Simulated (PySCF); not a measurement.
# Ge₂NH₇: electronic excitations at several levels of theory

How much do the electronic excitations of Ge₂NH₇ (`[GeH3][NH][GeH3]`) depend on the level of theory, and what does each level cost?

Programs: PySCF 2.14.0, with density-fitted response routines of our own. Each step states its level of theory. These are calculated values for one molecule in the gas phase, unless marked as measured. Atoms are numbered from 0 throughout.

## (1) The molecule as given

10 atoms, charge 0, multiplicity 1; geometry from: GFN2-xTB. The atoms were then displaced at random by about 0.01 Å, so the start is not that level's minimum.

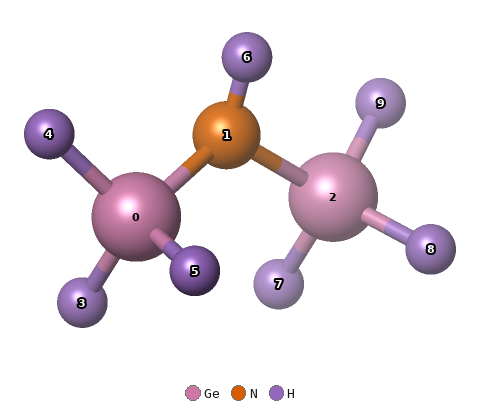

As it starts; germanium pink, nitrogen orange, hydrogen purple, atoms numbered; sticks join atoms by distance.

## (2) Geometry optimisation at PBE0-D3(BJ)/def2-SVP

The job: settings as JSON, then the geometry in Å.

```
{"job": {"xc": "PBE0", "basis": "def2-SVP", "d3": "d3bj", "grid": 1, "shake": 0.01, "kind": "geom"}, "charge": 0, "multiplicity": 1}
Ge    -1.592560    -0.041990     0.002800
N      0.043460     0.715270    -0.058710
Ge     1.575290    -0.240040    -0.080850
H     -1.649590    -0.994130    -1.128040
H     -2.584160     1.103510    -0.194600
H     -1.912890    -0.724910     1.288520
H      0.130400     1.609380     0.412270
H      1.498300    -1.206120    -1.201850
H      1.843980    -0.985850     1.226150
H      2.698190     0.743950    -0.286750
```

Command:

```
OMP_NUM_THREADS=1 python probes_run.py task.json out
```

This one command runs all jobs of the session in turn.

Log:

```text
step   0  E = -4211.80311199  max force = 0.019416
step   1  E = -4211.80813756  max force = 0.005996
step   2  E = -4211.80870575  max force = 0.000880
step   3  E = -4211.80873875  max force = 0.001284
step   4  E = -4211.80876696  max force = 0.000840
step   5  E = -4211.80878064  max force = 0.000595
step   6  E = -4211.80881643  max force = 0.000670
step   7  E = -4211.80884076  max force = 0.000594
step   8  E = -4211.80886206  max force = 0.000410
step   9  E = -4211.80886919  max force = 0.000390
optimisation converged
```

Run time: 95 s. Hardware: 1 thread of Arm Neoverse N1, shared host; peak memory 0.48 GiB.

Step by step:

```
step  energy from step 0 (eV)  largest force component (eV/Å)
   0                   0.0000                          0.9984
   1                  -0.1368                          0.3083
   2                  -0.1522                          0.0453
   3                  -0.1531                          0.0660
   4                  -0.1539                          0.0432
   5                  -0.1543                          0.0306
   6                  -0.1552                          0.0345
   7                  -0.1559                          0.0305
   8                  -0.1565                          0.0211
   9                  -0.1567                          0.0201
```

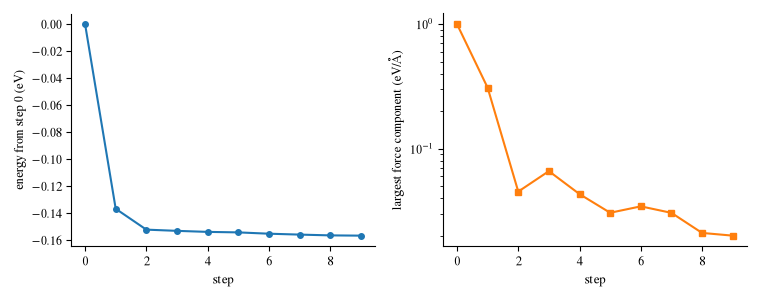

Energy and force, step by step.

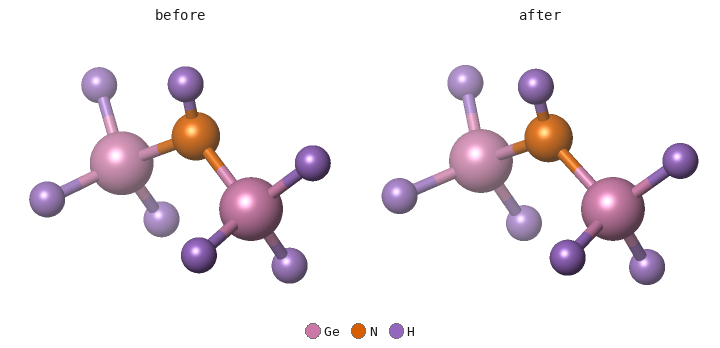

Before and after, at one scale.

Close pairs (by a distance rule), those that changed most:

```
  bond  before (Å)  after (Å)  change (Å)
Ge0–H3       1.479      1.539      +0.059
Ge0–H5       1.491      1.548      +0.057
Ge2–H7       1.482      1.539      +0.057
Ge2–H9       1.507      1.541      +0.034
Ge0–N1       1.804      1.834      +0.030
N1–Ge2       1.805      1.834      +0.028
Ge2–H8       1.529      1.548      +0.019
Ge0–H4       1.528      1.541      +0.013
```

The final coordinates are the input of the step that follows.

```
                         at the end point                 value
  point group (found at 0.08 Å tolerance)                    Cs
rotational constants (GHz, main isotopes)  21.302, 1.171, 1.142
                        dipole moment (D)                  0.67
```

## (3) Ultraviolet spectrum: B3LYP/def2-SVPD

The job: settings as JSON, then the geometry in Å.

```
{"job": {"kind": "uv", "xc": "B3LYP", "basis": "def2-SVPD", "ip": true}, "charge": 0, "multiplicity": 1}
Ge    -1.629151    -0.423274    -0.401689
N      0.061648     0.274649    -0.271890
Ge     1.641457    -0.638324    -0.453042
H     -1.596439    -1.462419    -1.536215
H     -2.598205     0.727859    -0.733002
H     -2.105806    -1.115394     0.898080
H      0.127384     1.153244     0.233288
H      1.443087    -1.652265    -1.593456
H      2.056107    -1.400014     0.828924
H      2.743439     0.380126    -0.802555
```

Method: TDDFT B3LYP/def2-SVPD, vertical, gas phase, core orbitals frozen in the response.

Log:

```text
coarse grid: 37256 points
cycle   1  E = -4212.4281981980  dE = -1.221e+00  |g| = 7.245e-01  |ddm| = 3.608e+00
cycle   2  E = -4212.2902400215  dE =  1.380e-01  |g| = 1.081e+00  |ddm| = 1.618e+00
cycle   3  E = -4212.4930321342  dE = -2.028e-01  |g| = 1.930e-01  |ddm| = 1.146e+00
cycle   4  E = -4212.5010989340  dE = -8.067e-03  |g| = 1.631e-02  |ddm| = 2.031e-01
cycle   5  E = -4212.5011343235  dE = -3.539e-05  |g| = 3.849e-03  |ddm| = 2.754e-02
cycle   6  E = -4212.5011396056  dE = -5.282e-06  |g| = 7.081e-04  |ddm| = 6.478e-03
final grid: 74672 points
cycle   7  E = -4212.5010948499  dE = -7.321e-08  |g| = 6.340e-04  |ddm| = 3.559e-03
cycle   8  E = -4212.5010948122  dE =  3.774e-08  |g| = 7.908e-04  |ddm| = 1.882e-03
cycle   9  E = -4212.5010949674  dE = -1.552e-07  |g| = 2.067e-04  |ddm| = 1.006e-03
cycle  10  E = -4212.5010949781  dE = -1.073e-08  |g| = 1.716e-05  |ddm| = 2.212e-04
cycle  11  E = -4212.5010949781  dE = -2.638e-11  |g| = 1.955e-06  |ddm| = 1.785e-05
converged SCF energy = -4212.5010949781

Static polarisability (au): isotropic 72.543, principal 65.176 66.673 85.780

Singlet excitations
state   eV       nm        f      main configurations
  1   5.4063    229.3   0.00350   H->L 0.99
  2   6.0289    205.6   0.03384   H->L+1 0.98
  3   6.4409    192.5   0.00245   H->L+2 0.98
  4   6.5657    188.8   0.00388   H->L+3 0.97
  5   7.0498    175.9   0.02554   H->L+4 0.96
  6   7.2238    171.6   0.00894   H->L+5 0.94
  7   7.3212    169.3   0.02664   H->L+6 0.96
  8   7.5648    163.9   0.00832   H->L+7 0.95
  9   7.7556    159.9   0.01008   H-1->L 0.95
 10   7.8967    157.0   0.00053   H-2->L 0.88

Triplet excitations (Tamm-Dancoff, eV): 5.0387 5.7907 6.2697 6.3605
Vertical ionisation energy (delta-SCF) = 8.9854 eV
```

Run time: 52 s. Hardware: 1 thread of Arm Neoverse N1, shared host; peak memory 0.66 GiB.

Frontier orbitals and where they lie:

```
orbital     eV                        atoms
 HOMO−3  -9.33  Ge2 19 %, Ge0 19 %, H7 15 %
 HOMO−2  -9.20  Ge0 22 %, Ge2 21 %, H5 15 %
 HOMO−1  -9.06  Ge2 21 %, Ge0 21 %, H9 18 %
   HOMO  -6.83  N1 59 %, Ge2 10 %, Ge0 10 %
   LUMO  -0.36  Ge0 24 %, Ge2 24 %, N1 11 %
 LUMO+1   0.07  Ge0 24 %, Ge2 24 %, H9 10 %
 LUMO+2   0.48   Ge2 26 %, Ge0 26 %, H8 7 %
```

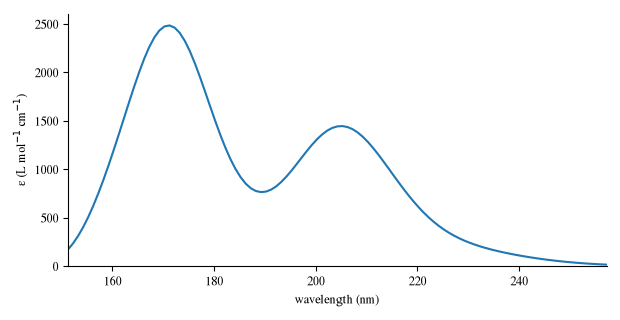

Absorption spectrum: each of the 10 states is a Gaussian band of 0.4 eV half-width at 1/e. Beyond the last state computed it falls off for lack of states.

Further results of this job:

```
           property  computed
  dipole moment (D)      0.60
polarisability (Å³)     10.75
 HOMO–LUMO gap (eV)      6.47
      −ε(HOMO) (eV)      6.83
```

## (4) TDDFT and polarisability: PBE0/def2-SVPD

Settings changed since step 3:

```diff
@@ -1,2 +1,2 @@
-{"job": {"kind": "uv", "xc": "B3LYP", "basis": "def2-SVPD", "ip": true}, "charge": 0, "multiplicity": 1}
+{"job": {"kind": "uv", "xc": "PBE0", "basis": "def2-SVPD", "ip": true}, "charge": 0, "multiplicity": 1}
 Ge    -1.629151    -0.423274    -0.401689
```

With the program's defaults for keys left out, this is: TDDFT PBE0/def2-SVPD, vertical, gas phase, core orbitals frozen in the response.

Log:

```text
coarse grid: 37256 points
cycle   1  E = -4211.7549606647  dE = -1.256e+00  |g| = 6.297e-01  |ddm| = 3.627e+00
cycle   2  E = -4211.6772951223  dE =  7.767e-02  |g| = 8.712e-01  |ddm| = 1.349e+00
cycle   3  E = -4211.8064975285  dE = -1.292e-01  |g| = 1.372e-01  |ddm| = 9.029e-01
cycle   4  E = -4211.8105706997  dE = -4.073e-03  |g| = 1.396e-02  |ddm| = 1.489e-01
cycle   5  E = -4211.8105971296  dE = -2.643e-05  |g| = 2.836e-03  |ddm| = 2.258e-02
cycle   6  E = -4211.8105998282  dE = -2.699e-06  |g| = 4.913e-04  |ddm| = 4.957e-03
final grid: 74672 points
cycle   7  E = -4211.8105637927  dE = -5.802e-08  |g| = 3.951e-04  |ddm| = 3.049e-03
cycle   8  E = -4211.8105637949  dE = -2.135e-09  |g| = 4.229e-04  |ddm| = 1.102e-03
cycle   9  E = -4211.8105638392  dE = -4.431e-08  |g| = 1.056e-04  |ddm| = 5.454e-04
cycle  10  E = -4211.8105638419  dE = -2.707e-09  |g| = 1.269e-05  |ddm| = 1.137e-04
cycle  11  E = -4211.8105638419  dE = -3.365e-11  |g| = 2.007e-06  |ddm| = 1.350e-05
converged SCF energy = -4211.8105638419

Static polarisability (au): isotropic 71.832, principal 64.584 66.022 84.892

Singlet excitations
state   eV       nm        f      main configurations
  1   5.5610    223.0   0.00431   H->L 0.98
  2   6.3009    196.8   0.03609   H->L+1 0.96
  3   6.7358    184.1   0.00211   H->L+2 0.97
  4   6.7583    183.5   0.00622   H->L+3 0.96
  5   7.2583    170.8   0.02700   H->L+4 0.94
  6   7.4390    166.7   0.01010   H->L+5 0.95
  7   7.5428    164.4   0.02931   H->L+6 0.94
  8   7.8249    158.4   0.01080   H->L+7 0.94
  9   7.9167    156.6   0.01190   H-1->L 0.93
 10   8.0794    153.5   0.00259   H-2->L 0.88

Triplet excitations (Tamm-Dancoff, eV): 5.1629 6.0387 6.5118 6.5195
Vertical ionisation energy (delta-SCF) = 8.9549 eV
```

It took 51 s on 1 thread of Arm Neoverse N1, shared host; peak memory 0.66 GiB.

In short: HOMO -7.05 eV, LUMO -0.12 eV; lowest singlet 5.56 eV.

## (5) Excited states and response: BHandHLYP/def2-SVPD

Settings changed since step 4:

```diff
@@ -1,2 +1,2 @@
-{"job": {"kind": "uv", "xc": "PBE0", "basis": "def2-SVPD", "ip": true}, "charge": 0, "multiplicity": 1}
+{"job": {"kind": "uv", "xc": "BHandHLYP", "basis": "def2-SVPD", "ip": true}, "charge": 0, "multiplicity": 1}
 Ge    -1.629151    -0.423274    -0.401689
```

Level: TDDFT BHandHLYP/def2-SVPD, vertical, gas phase, core orbitals frozen in the response.

Log:

```text
coarse grid: 37256 points
cycle   1  E = -4212.2826834345  dE = -1.313e+00  |g| = 5.169e-01  |ddm| = 3.521e+00
cycle   2  E = -4212.2728749735  dE =  9.808e-03  |g| = 5.610e-01  |ddm| = 1.042e+00
cycle   3  E = -4212.3251110169  dE = -5.224e-02  |g| = 6.421e-02  |ddm| = 5.628e-01
cycle   4  E = -4212.3259542275  dE = -8.432e-04  |g| = 2.402e-02  |ddm| = 9.608e-02
cycle   5  E = -4212.3260515361  dE = -9.731e-05  |g| = 1.701e-03  |ddm| = 2.906e-02
cycle   6  E = -4212.3260524922  dE = -9.561e-07  |g| = 2.549e-04  |ddm| = 4.728e-03
final grid: 74672 points
cycle   7  E = -4212.3260233852  dE = -3.258e-08  |g| = 1.069e-04  |ddm| = 1.848e-03
cycle   8  E = -4212.3260233886  dE = -3.465e-09  |g| = 5.861e-05  |ddm| = 3.622e-04
cycle   9  E = -4212.3260233896  dE = -9.668e-10  |g| = 1.234e-05  |ddm| = 8.290e-05
converged SCF energy = -4212.3260233896

Static polarisability (au): isotropic 69.422, principal 62.925 64.271 81.071

Singlet excitations
state   eV       nm        f      main configurations
  1   6.0276    205.7   0.00531   H->L 0.86, H->L+1 0.10
  2   6.9352    178.8   0.04756   H->L+1 0.81, H->L 0.11
  3   7.3420    168.9   0.00714   H->L+3 0.92
  4   7.3558    168.6   0.00348   H->L+2 0.91
  5   7.8051    158.9   0.01903   H->L+4 0.86
  6   7.9282    156.4   0.02251   H->L+5 0.83, H->L+7 0.08
  7   8.2244    150.8   0.03518   H->L+6 0.84
  8   8.3855    147.9   0.01027   H->L+7 0.79, H->L+5 0.11
  9   8.4523    146.7   0.01790   H-1->L 0.77, H-1->L+1 0.09
 10   8.7626    141.5   0.00405   H-2->L 0.53, H-3->L 0.13

Triplet excitations (Tamm-Dancoff, eV): 5.5740 6.6391 7.0601 7.0913
Vertical ionisation energy (delta-SCF) = 8.9299 eV
```

It took 50 s on 1 thread of Arm Neoverse N1, shared host; peak memory 0.66 GiB.

In short: HOMO -8.31 eV, LUMO 0.54 eV; lowest singlet 6.03 eV.

## (6) TDDFT and polarisability: CAM-B3LYP/def2-SVPD

Settings changed since step 5:

```diff
@@ -1,2 +1,2 @@
-{"job": {"kind": "uv", "xc": "BHandHLYP", "basis": "def2-SVPD", "ip": true}, "charge": 0, "multiplicity": 1}
+{"job": {"kind": "uv", "xc": "CAM-B3LYP", "basis": "def2-SVPD", "ip": true}, "charge": 0, "multiplicity": 1}
 Ge    -1.629151    -0.423274    -0.401689
```

Level: TDDFT CAM-B3LYP/def2-SVPD, vertical, gas phase, core orbitals frozen in the response.

Log:

```text
coarse grid: 37256 points
cycle   1  E = -4212.5549971658  dE = -1.297e+00  |g| = 6.593e-01  |ddm| = 3.514e+00
cycle   2  E = -4212.5256665176  dE =  2.933e-02  |g| = 7.714e-01  |ddm| = 1.279e+00
cycle   3  E = -4212.6143752596  dE = -8.871e-02  |g| = 8.261e-02  |ddm| = 7.268e-01
cycle   4  E = -4212.6157624836  dE = -1.387e-03  |g| = 2.394e-02  |ddm| = 1.037e-01
cycle   5  E = -4212.6158665500  dE = -1.041e-04  |g| = 2.291e-03  |ddm| = 3.167e-02
cycle   6  E = -4212.6158684250  dE = -1.875e-06  |g| = 3.251e-04  |ddm| = 6.296e-03
final grid: 74672 points
cycle   7  E = -4212.6158270447  dE = -4.875e-08  |g| = 1.807e-04  |ddm| = 1.923e-03
cycle   8  E = -4212.6158270463  dE = -1.634e-09  |g| = 1.975e-04  |ddm| = 5.870e-04
cycle   9  E = -4212.6158270545  dE = -8.170e-09  |g| = 3.370e-05  |ddm| = 2.113e-04
cycle  10  E = -4212.6158270548  dE = -3.138e-10  |g| = 6.332e-06  |ddm| = 4.733e-05
converged SCF energy = -4212.6158270548

Static polarisability (au): isotropic 71.292, principal 64.467 65.853 83.555

Singlet excitations
state   eV       nm        f      main configurations
  1   5.7376    216.1   0.00407   H->L 0.88, H->L+1 0.09
  2   6.5984    187.9   0.04255   H->L+1 0.80, H->L 0.09
  3   6.9967    177.2   0.00889   H->L+3 0.90
  4   7.0535    175.8   0.00110   H->L+2 0.90
  5   7.5246    164.8   0.02562   H->L+4 0.84
  6   7.6305    162.5   0.01398   H->L+5 0.88
  7   7.8719    157.5   0.03151   H->L+6 0.87
  8   8.0492    154.0   0.01035   H->L+7 0.83
  9   8.1951    151.3   0.01443   H-1->L 0.76, H-1->L+1 0.10
 10   8.4909    146.0   0.00947   H-3->L 0.66, H-3->L+1 0.12

Triplet excitations (Tamm-Dancoff, eV): 5.3232 6.3099 6.7381 6.8274
Vertical ionisation energy (delta-SCF) = 9.0968 eV
```

It took 61 s on 1 thread of Arm Neoverse N1, shared host; peak memory 0.73 GiB.

In short: HOMO -8.41 eV, LUMO 0.68 eV; lowest singlet 5.74 eV.

## (7) TDDFT and polarisability: wB97X-D/def2-SVPD

Settings changed since step 6:

```diff
@@ -1,2 +1,2 @@
-{"job": {"kind": "uv", "xc": "CAM-B3LYP", "basis": "def2-SVPD", "ip": true}, "charge": 0, "multiplicity": 1}
+{"job": {"kind": "uv", "xc": "wB97X-D", "basis": "def2-SVPD", "ip": true}, "charge": 0, "multiplicity": 1}
 Ge    -1.629151    -0.423274    -0.401689
```

Level: TDDFT wB97X-D/def2-SVPD, vertical, gas phase, core orbitals frozen in the response.

Log:

```text
coarse grid: 37256 points
cycle   1  E = -4212.4594498410  dE = -1.338e+00  |g| = 6.131e-01  |ddm| = 3.511e+00
cycle   2  E = -4212.4497024167  dE =  9.747e-03  |g| = 6.705e-01  |ddm| = 1.285e+00
cycle   3  E = -4212.5168979915  dE = -6.720e-02  |g| = 5.269e-02  |ddm| = 6.489e-01
cycle   4  E = -4212.5174521370  dE = -5.541e-04  |g| = 2.885e-02  |ddm| = 1.124e-01
cycle   5  E = -4212.5176071232  dE = -1.550e-04  |g| = 2.499e-03  |ddm| = 4.259e-02
cycle   6  E = -4212.5176101871  dE = -3.064e-06  |g| = 4.280e-04  |ddm| = 1.267e-02
final grid: 74672 points
cycle   7  E = -4212.5171032899  dE = -7.764e-07  |g| = 3.678e-04  |ddm| = 6.748e-03
cycle   8  E = -4212.5171033167  dE = -2.681e-08  |g| = 2.940e-04  |ddm| = 1.122e-03
cycle   9  E = -4212.5171033274  dE = -1.068e-08  |g| = 5.106e-05  |ddm| = 2.721e-04
cycle  10  E = -4212.5171033284  dE = -1.051e-09  |g| = 2.606e-05  |ddm| = 1.665e-04
cycle  11  E = -4212.5171033286  dE = -1.546e-10  |g| = 8.674e-06  |ddm| = 4.437e-05
converged SCF energy = -4212.5171033286

Static polarisability (au): isotropic 71.186, principal 64.446 65.822 83.289

Singlet excitations
state   eV       nm        f      main configurations
  1   5.8642    211.4   0.00524   H->L 0.88, H->L+1 0.08
  2   6.7653    183.3   0.04155   H->L+1 0.73, H->L+3 0.14
  3   7.1161    174.2   0.01505   H->L+3 0.83, H->L+1 0.12
  4   7.2712    170.5   0.00041   H->L+2 0.85
  5   7.6688    161.7   0.02843   H->L+4 0.78
  6   7.8339    158.3   0.01101   H->L+5 0.91
  7   7.9865    155.2   0.03187   H->L+6 0.84
  8   8.2320    150.6   0.01648   H->L+7 0.82
  9   8.3067    149.3   0.01765   H-1->L 0.73, H-1->L+1 0.10
 10   8.5820    144.5   0.01318   H-3->L 0.73, H-3->L+1 0.12

Triplet excitations (Tamm-Dancoff, eV): 5.5163 6.5459 6.9060 7.1085
Vertical ionisation energy (delta-SCF) = 9.0845 eV
```

It took 56 s on 1 thread of Arm Neoverse N1, shared host; peak memory 0.72 GiB.

Key values: HOMO -8.92 eV, LUMO 1.54 eV; lowest singlet 5.86 eV.

## (8) TDDFT and polarisability: LC-wPBE/def2-SVPD

Settings changed since step 7:

```diff
@@ -1,2 +1,2 @@
-{"job": {"kind": "uv", "xc": "wB97X-D", "basis": "def2-SVPD", "ip": true}, "charge": 0, "multiplicity": 1}
+{"job": {"kind": "uv", "xc": "LC-wPBE", "basis": "def2-SVPD", "ip": true}, "charge": 0, "multiplicity": 1}
 Ge    -1.629151    -0.423274    -0.401689
```

With the program's defaults for keys left out, this is: TDDFT LC-wPBE/def2-SVPD, vertical, gas phase, core orbitals frozen in the response.

Log:

```text
coarse grid: 37256 points
cycle   1  E = -4211.7713326570  dE = -1.371e+00  |g| = 6.709e-01  |ddm| = 3.510e+00
cycle   2  E = -4211.7808438397  dE = -9.511e-03  |g| = 6.632e-01  |ddm| = 1.149e+00
cycle   3  E = -4211.8346061927  dE = -5.376e-02  |g| = 3.991e-02  |ddm| = 5.679e-01
cycle   4  E = -4211.8349885112  dE = -3.823e-04  |g| = 3.002e-02  |ddm| = 1.197e-01
cycle   5  E = -4211.8351652334  dE = -1.767e-04  |g| = 3.074e-03  |ddm| = 3.801e-02
cycle   6  E = -4211.8351694315  dE = -4.198e-06  |g| = 5.263e-04  |ddm| = 1.403e-02
final grid: 74672 points
cycle   7  E = -4211.8351578659  dE = -1.850e-07  |g| = 4.035e-04  |ddm| = 2.543e-03
cycle   8  E = -4211.8351578834  dE = -1.750e-08  |g| = 4.329e-04  |ddm| = 1.181e-03
cycle   9  E = -4211.8351579213  dE = -3.792e-08  |g| = 4.377e-05  |ddm| = 3.746e-04
cycle  10  E = -4211.8351579234  dE = -2.114e-09  |g| = 9.662e-06  |ddm| = 3.083e-04
cycle  11  E = -4211.8351579235  dE = -5.093e-11  |g| = 2.241e-06  |ddm| = 6.717e-05
converged SCF energy = -4211.8351579235

Static polarisability (au): isotropic 69.398, principal 62.973 64.286 80.934

Singlet excitations
state   eV       nm        f      main configurations
  1   6.2544    198.2   0.00551   H->L 0.63, H->L+1 0.30
  2   7.2645    170.7   0.04211   H->L+1 0.40, H->L+3 0.27, H->L 0.22
  3   7.5885    163.4   0.03067   H->L+3 0.66, H->L+1 0.17, H->L 0.10
  4   7.7928    159.1   0.00005   H->L+2 0.74, H->L+4 0.09
  5   8.0819    153.4   0.02572   H->L+4 0.64, H-2->L+1 0.10
  6   8.2578    150.1   0.02147   H->L+5 0.80
  7   8.4575    146.6   0.04225   H->L+6 0.70, H-2->L 0.10
  8   8.7012    142.5   0.01854   H->L+7 0.69
  9   8.7087    142.4   0.02336   H-1->L 0.44, H-1->L+1 0.30
 10   8.9668    138.3   0.01283   H-3->L 0.42, H-3->L+1 0.33

Triplet excitations (Tamm-Dancoff, eV): 5.7644 6.9128 7.1995 7.4035
Vertical ionisation energy (delta-SCF) = 9.2249 eV
```

It took 71 s on 1 thread of Arm Neoverse N1, shared host; peak memory 0.66 GiB.

Key values: HOMO -9.75 eV, LUMO 1.75 eV; lowest singlet 6.25 eV.

## (9) Ultraviolet spectrum: PBE0/6-31G*

Settings changed since step 8:

```diff
@@ -1,2 +1,2 @@
-{"job": {"kind": "uv", "xc": "LC-wPBE", "basis": "def2-SVPD", "ip": true}, "charge": 0, "multiplicity": 1}
+{"job": {"kind": "uv", "xc": "PBE0", "basis": "6-31G*"}, "charge": 0, "multiplicity": 1}
 Ge    -1.629151    -0.423274    -0.401689
```

With the program's defaults for keys left out, this is: TDDFT PBE0/6-31G*, vertical, gas phase, core orbitals frozen in the response.

Log:

```text
coarse grid: 37256 points
cycle   1  E = -4211.7278716424  dE = -1.219e+00  |g| = 6.187e-01  |ddm| = 2.842e+00
cycle   2  E = -4211.6494378938  dE =  7.843e-02  |g| = 8.652e-01  |ddm| = 9.776e-01
cycle   3  E = -4211.7789062494  dE = -1.295e-01  |g| = 1.230e-01  |ddm| = 7.011e-01
cycle   4  E = -4211.7820949591  dE = -3.189e-03  |g| = 1.455e-02  |ddm| = 1.049e-01
cycle   5  E = -4211.7821222542  dE = -2.730e-05  |g| = 2.729e-03  |ddm| = 1.353e-02
cycle   6  E = -4211.7821246273  dE = -2.373e-06  |g| = 3.799e-04  |ddm| = 3.708e-03
final grid: 74672 points
cycle   7  E = -4211.7820960763  dE = -3.277e-08  |g| = 3.185e-04  |ddm| = 1.028e-03
cycle   8  E = -4211.7820960685  dE =  7.769e-09  |g| = 3.962e-04  |ddm| = 7.307e-04
cycle   9  E = -4211.7820961053  dE = -3.681e-08  |g| = 8.132e-05  |ddm| = 3.884e-04
cycle  10  E = -4211.7820961070  dE = -1.713e-09  |g| = 1.040e-05  |ddm| = 7.858e-05
cycle  11  E = -4211.7820961070  dE = -1.455e-11  |g| = 1.032e-06  |ddm| = 5.930e-06
converged SCF energy = -4211.7820961070

Static polarisability (au): isotropic 57.364, principal 50.698 51.885 69.510

Singlet excitations
state   eV       nm        f      main configurations
  1   5.5770    222.3   0.01521   H->L 0.99
  2   7.2107    171.9   0.00880   H->L+1 0.98
  3   7.2532    170.9   0.01244   H->L+2 0.96
  4   7.5776    163.6   0.00917   H->L+3 0.97
  5   7.9223    156.5   0.01058   H->L+4 0.85, H->L+6 0.11
  6   8.1826    151.5   0.06879   H-1->L 0.93
  7   8.3472    148.5   0.02522   H-2->L 0.91
  8   8.3955    147.7   0.00808   H->L+6 0.59, H-3->L 0.16, H->L+4 0.10
  9   8.4377    146.9   0.05445   H->L+5 0.88
 10   8.4771    146.3   0.00400   H-3->L 0.80, H->L+6 0.08

Triplet excitations (Tamm-Dancoff, eV): 5.0680 6.9402 6.9508 7.4246
```

Wall time 16 s (1 thread of Arm Neoverse N1, shared host); peak memory 0.49 GiB.

Key values: HOMO -6.77 eV, LUMO 0.27 eV; lowest singlet 5.58 eV.

(Part 1 of 2 ends here.)
